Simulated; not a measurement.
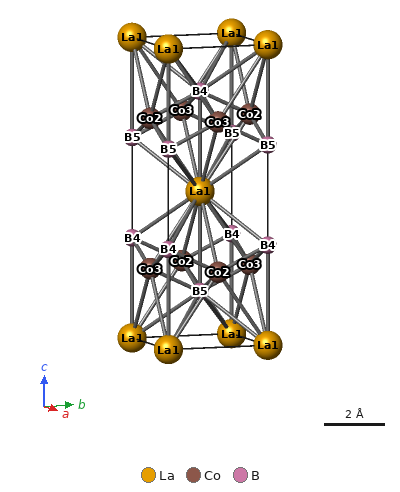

Figure 1. The structure as given in the input (ball-and-stick view of the cell 2 times as large as that of the calculation, set on its symmetry axes, seen slightly off an axis; atoms are numbered from 1 in the order of the input).

## Run report: LaCo$_{2}$B$_{2}$, geometry relaxation (part 1 of 3)

System: LaCo$_{2}$B$_{2}$ (I4/mmm, 5 atoms in the cell).
Method: DFT HSE06, scalar-relativistic, plane waves, PAW (unnamed code).

The run did not end well. It belongs to a series of runs on one base structure; here: volume 12.861 Å³/atom. Figures and captions count atoms from 1; the log counts them from 0 in places.

Output:
```
basis.fft_grid_basis auto: the FFT boxes are laid along the combinations [[1, 0, 1], [0, 1, 1], [0, 0, 1]] of the cell's own vectors, 3.557, 3.557 and 5.671 Å long. The dense box has 24×24×40 points. Along the cell's own vectors, as sized, it would have 40×40×40, 2.78 times as many. Of the 16 symmetry operations that the crystal satisfies within crystal.symmetry.tolerance (time reversal apart; of a slab, those that keep its plane) the dense box along the cell's own vectors carries 16, and the one as laid loses 12 of those. basis.fft_grid_basis: typed keeps the cell's own vectors: state it where this run's energies or levels are differenced outside the engine with another run's, or held beside a run that keeps those vectors.
La: projections on atomic orbitals take those of the free atom [Kr 4d10] 4f0 5s2 5p6 5d1 6s2, of charge +0.00 (hamiltonian.pseudopotentials.projection_atoms); the dataset's partial waves leave at most 1.9e-5 of an orbital's norm unspanned inside its sphere
Engine: dft, x86_64-unknown-linux-gnu
Pseudopotentials: kind: paw
Pseudopotential: La, paw, valence charge 11, recommended cutoff 420 eV (normal), La.paw
Pseudopotential: Co, paw, valence charge 17, recommended cutoff 420 eV (normal), Co.paw
Pseudopotential: B, paw, valence charge 3, recommended cutoff 420 eV (normal), B.paw
Functional definition: HSE06
  parameter a = 0.25
  parameter omega = 0.11/bohr
  exchange = pbe_x - a*pbe_x_sr(omega) + a*exact_x_sr(omega)
  correlation = pbe_c
Crystal: 5 atoms, lattice volume = 64.307 Å³
Basis set: ecut = 420 eV, 1265 PW (Γ), FFT grids on a1+a3, a2+a3, a3, exchange–correlation on 48×48×80 points (8 copies of the dense FFT grid, shifted against one another)
Bands: 31, of which v1, the nominal top of the filled ones, is band 26 counted from 1 (25 counted from 0)
Symmetry: 16 space group operations
Space group: I4/mmm (ITA 139), of the structure as read, at distance tolerance 4.0e-5 Å
Magnetic group: BNS 139.531 (UNI 1191), of the structure as read, at distance tolerance 4.0e-5 Å
k-points: 59 of 512
Non-local potential: La, projectors of the file, l = 0: 3, l = 1: 2, l = 2: 2, l = 3: 3
Non-local potential: Co, projectors of the file, l = 0: 3, l = 1: 2, l = 2: 3, l = 3: 1
Non-local potential: B, projectors of the file, l = 0: 2, l = 1: 2, l = 2: 1
PAW form: soft (Blöchl's): semilocal exchange-correlation on the pseudo side does not see the compensation charge
PAW frozen core: La, regenerated for the run's functional, and the local potential with it (the file was generated under x = pbe(κ = 0.804, μ = 0.2195149727645171), c = pbe(β = 0.06672455060314922))
PAW frozen core: Co, regenerated for the run's functional, and the local potential with it (the file was generated under x = pbe(κ = 0.804, μ = 0.2195149727645171), c = pbe(β = 0.06672455060314922))
PAW frozen core: B, regenerated for the run's functional, and the local potential with it (the file was generated under x = pbe(κ = 0.804, μ = 0.2195149727645171), c = pbe(β = 0.06672455060314922))
PAW one-centre angular grid: La, 590 points (default); XC on 64 Gauss nodes
PAW one-centre angular grid: Co, 590 points (default); XC on 64 Gauss nodes
PAW one-centre angular grid: B, 110 points (default); XC on 64 Gauss nodes
Initial density: superposition of atomic densities (chi_scale 0.1, normalization cell, long waves kept (reshape's long-wave potential 0.00 eV rms))
Starting moments: Σ|m| = 0.1 μB on 2 of 5 sites
Initial wavefunctions: pseudopotential atomic-orbital guess
Functional: x = pbe(κ = 0.804, μ = 0.2195149727645171), c = pbe(β = 0.06672455060314922), warm-up for x = pbe(κ = 0.804, μ = 0.2195149727645171) + 0.25 (exact − pbe) at short range (hse, ω = 0.20786987370883472 Å⁻¹), c = pbe(β = 0.06672455060314922); HSE06 as pw.x's `hse` composes it (authors' and Libxc's form: `xc: wpbeh`)
iter 1 solved again at ethr=6.87e-2 eV; its pass at ethr=1.00e-1 eV (dr2=3.51e1 eV) is discarded
SCF iter   1: F=—  HF=-16820.087371 eV  |F-HF|=—  |Δ(HF+E_count)|=         —  Δρ=1.37e-1 (↑1.37e-1 ↓1.36e-1)  dr2=3.47e1  dr2_m=2.22e-4  M=0.074 μB ∫|m|=0.086 μB  β_m=0.30  ethr=6.87e-2  ⟨swp⟩=2.0  Hψ=18251  notcnv=0
preconditioner: auto → Kerker (q_TF=auto, 2.625 Å⁻¹)  [metal: Δε(μ)=0.004 eV  Ē_g=7.407 eV  σ=0.050 eV  W_gap=0.04  n_scr=24 (ndim 8)  ℏωp=26.6 eV  f_vac=0.000  D(μ)=4.52/eV (n_scr^D=52)]
spin=Collinear: Kerker preconditioning applied to the charge; magnetization (m = ρ↑ − ρ↓) channel mixes plain (no charge-response kernel on spin).
SCF iter   2: F=—  HF=-16817.721272 eV  |F-HF|=—  |Δ(HF+E_count)|=    2.37e0  Δρ=7.47e-2 (↑7.03e-2 ↓7.47e-2)  dr2=1.04e1  dr2_m=3.21e-3  M=0.028 μB ∫|m|=0.040 μB  β_m=0.30  ethr=6.81e-2  ⟨swp⟩=3.9  Hψ=8807  notcnv=0
iter 3 solved again at ethr=2.01e-3 eV; its pass at ethr=2.04e-2 eV (dr2=1.03e0 eV) is discarded
SCF iter   3: F=—  HF=-16816.790111 eV  |F-HF|=—  |Δ(HF+E_count)|=   9.31e-1  Δρ=1.60e-2 (↑1.53e-2 ↓1.60e-2)  dr2=9.86e-1  dr2_m=2.37e-3  M=0.012 μB ∫|m|=0.034 μB  β_m=0.30  ethr=2.01e-3  ⟨swp⟩=4.5  Hψ=16327  notcnv=0  defer=26
SCF iter   4: F=—  HF=-16816.636249 eV  |F-HF|=—  |Δ(HF+E_count)|=   1.54e-1  Δρ=5.81e-3 (↑5.81e-3 ↓5.64e-3)  dr2=1.78e-1  dr2_m=1.60e-3  M=0.006 μB ∫|m|=0.029 μB  β_m=0.30  ethr=1.93e-3  ⟨swp⟩=5.2  Hψ=10228  notcnv=0  defer=18
SCF iter   5: F=—  HF=-16816.643300 eV  |F-HF|=—  |Δ(HF+E_count)|=   7.05e-3  Δρ=1.12e-2 (↑8.85e-3 ↓1.12e-2)  dr2=3.18e-1  dr2_m=9.30e-4  M=0.005 μB ∫|m|=0.025 μB  β_m=0.30  ethr=3.49e-4  ⟨swp⟩=5.1  Hψ=9758  notcnv=0  defer=17
SCF iter   6: F=—  HF=-16816.605978 eV  |F-HF|=—  |Δ(HF+E_count)|=   3.73e-2  Δρ=3.01e-3 (↑3.01e-3 ↓1.42e-3)  dr2=5.57e-3  dr2_m=5.60e-4  M=0.006 μB ∫|m|=0.022 μB  β_m=0.30  ethr=3.49e-4  ⟨swp⟩=4.9  Hψ=8795  notcnv=0  defer=36
SCF iter   7: F=—  HF=-16816.609874 eV  |F-HF|=—  |Δ(HF+E_count)|=   3.90e-3  Δρ=4.31e-3 (↑4.31e-3 ↓2.81e-3)  dr2=2.16e-2  dr2_m=3.73e-4  M=0.005 μB ∫|m|=0.018 μB  β_m=0.30  ethr=1.09e-5  ⟨swp⟩=5.4  Hψ=11585  notcnv=0  defer=23
Mixer restart at iter 7: flushing history
spin-set hold released at iteration 7 (site moments contracting): the magnetisation degrees of freedom join the quasi-Newton model from the next iteration; the mixer history was flushed
SCF iter   8: F=—  HF=-16816.611765 eV  |F-HF|=—  |Δ(HF+E_count)|=   1.89e-3  Δρ=1.38e-3 (↑1.38e-3 ↓5.94e-4)  dr2=1.22e-3  dr2_m=2.54e-4  M=0.004 μB ∫|m|=0.016 μB  β_m=0.40  ethr=1.09e-5  ⟨swp⟩=3.7  Hψ=8907  notcnv=0  defer=4
SCF iter   9: F=—  HF=-16816.613700 eV  |F-HF|=—  |Δ(HF+E_count)|=   1.94e-3  Δρ=3.44e-3 (↑3.44e-3 ↓2.57e-3)  dr2=1.76e-2  dr2_m=1.15e-4  M=0.003 μB ∫|m|=0.011 μB  β_m=0.20  ethr=2.38e-6  ⟨swp⟩=4.7  Hψ=11046  notcnv=0  defer=3  recentre
SCF iter  10: F=—  HF=-16816.612957 eV  |F-HF|=—  |Δ(HF+E_count)|=   7.43e-4  Δρ=6.00e-4 (↑3.62e-4 ↓6.00e-4)  dr2=1.69e-4  dr2_m=9.28e-5  M=0.002 μB ∫|m|=0.010 μB  β_m=0.53  ethr=2.38e-6  ⟨swp⟩=5.0  Hψ=11480  notcnv=0  defer=2
SCF iter  11: F=—  HF=-16816.612827 eV  |F-HF|=—  |Δ(HF+E_count)|=   1.30e-4  Δρ=1.80e-4 (↑1.20e-4 ↓1.80e-4)  dr2=1.87e-5  dr2_m=9.79e-6  M=0.001 μB ∫|m|=0.004 μB  β_m=0.69  ethr=3.32e-7  ⟨swp⟩=4.0  Hψ=9938  notcnv=0  defer=1
SCF iter  12: F=—  HF=-16816.612836 eV  |F-HF|=—  |Δ(HF+E_count)|=   8.79e-6  Δρ=2.11e-4 (↑7.11e-5 ↓2.11e-4)  dr2=4.48e-5  dr2_m=3.15e-6  M=0.000 μB ∫|m|=0.002 μB  β_m=0.84  ethr=3.66e-8  ⟨swp⟩=4.5  Hψ=8996  notcnv=0  defer=1
SCF iter  13: F=—  HF=-16816.612832 eV  |F-HF|=—  |Δ(HF+E_count)|=   3.43e-6  Δρ=2.28e-5 (↑1.00e-5 ↓2.28e-5)  dr2=1.35e-6  dr2_m=5.11e-8  M=-0.000 μB ∫|m|=0.001 μB  β_m=0.85  ethr=3.66e-8  ⟨swp⟩=3.0  Hψ=7198  notcnv=0  defer=1
SCF iter  14: F=—  HF=-16816.612833 eV  |F-HF|=—  |Δ(HF+E_count)|=   4.65e-7  Δρ=6.49e-6 (↑6.49e-6 ↓3.61e-6)  dr2=4.50e-8  dr2_m=8.96e-9  M=-0.000 μB ∫|m|=0.000 μB  β_m=0.87  ethr=2.65e-9  ⟨swp⟩=4.5  Hψ=9616  notcnv=0
SCF iter  15: F=—  HF=-16816.612833 eV  |F-HF|=—  |Δ(HF+E_count)|=   9.82e-9  Δρ=5.56e-6 (↑4.31e-6 ↓5.56e-6)  dr2=5.39e-8  dr2_m=4.54e-10  M=-0.000 μB ∫|m|=0.000 μB  β_m=0.93  ethr=8.83e-11  ⟨swp⟩=4.3  Hψ=9656  notcnv=0
SCF iter  16: F=-16816.612833 eV  HF=-16816.612833 eV  |F-HF|=1.13e-10  |Δ(HF+E_count)|=   2.02e-9  Δρ=5.39e-7 (↑3.24e-7 ↓5.39e-7)  dr2=2.82e-10  dr2_m=4.73e-11  M=-0.000 μB ∫|m|=0.000 μB  ethr=8.83e-11  ⟨swp⟩=2.9  Hψ=6883  notcnv=0
SCF 1 converged in 16 iterations: F = -16816.612833 eV  dr2 = 2.82e-10
  greatest PAW one-centre occupation: 1.000 electrons in one spin orbital (limit 2), on the Co atom at site 2 (counted from 0), in its partial waves of l = 0
the exchange loop starts from a state that holds at most 0.1 of the starting moments in size: the semilocal warm-up ended with an absolute magnetisation of 2.1e-5 μB, where they sum to 0.1 μB in size (2 sites). The loop is not seeded from them.
Initial density: handed on by an earlier stage of this run
Starting moments: Σ|m| = 0.1 μB on 2 of 5 sites; this step starts from the density that it was given
Initial wavefunctions: those handed on with the density
Functional: x = pbe(κ = 0.804, μ = 0.2195149727645171) + 0.25 (exact − pbe) at short range (hse, ω = 0.20786987370883472 Å⁻¹), c = pbe(β = 0.06672455060314922); HSE06 as pw.x's `hse` composes it (authors' and Libxc's form: `xc: wpbeh`)
Exchange kernel: α = 0.2500, screened, ω = 0.2079 Å⁻¹, Wigner–Seitz truncation, v(0) = 1046.9267 eV·Å³, q-mesh 8×8×8, nearest image of the exchange supercell L = 28.46 Å, pair-density grid 24×24×36, without the augmentation charges, whose exchange is taken in its separable form by FFT convolution over the k-point mesh (the finest that the files' search goes to), smooth part of the exact exchange by density-matrix convolution
Frozen-core exchange: fock
iter 1 solved again at ethr=2.11e-3 eV; its pass at ethr=1.00e-1 eV (dr2=1.07e0 eV) is discarded
```

The HSE06 fixed-volume relaxation behind this (5 atoms in its input) was stopped at its time limit after 9 min of wall time on 4 threads of Intel Xeon 6975P-C (Granite Rapids), with a peak memory of 7.5 GiB. Command: `dft run input.yaml --threads 4 --pin off --max-ram 8192MiB --backend cpu --events-out ev --progress --plain --runs-dir out`. The host was shared, so the time is rough. The unnamed code was a development build.
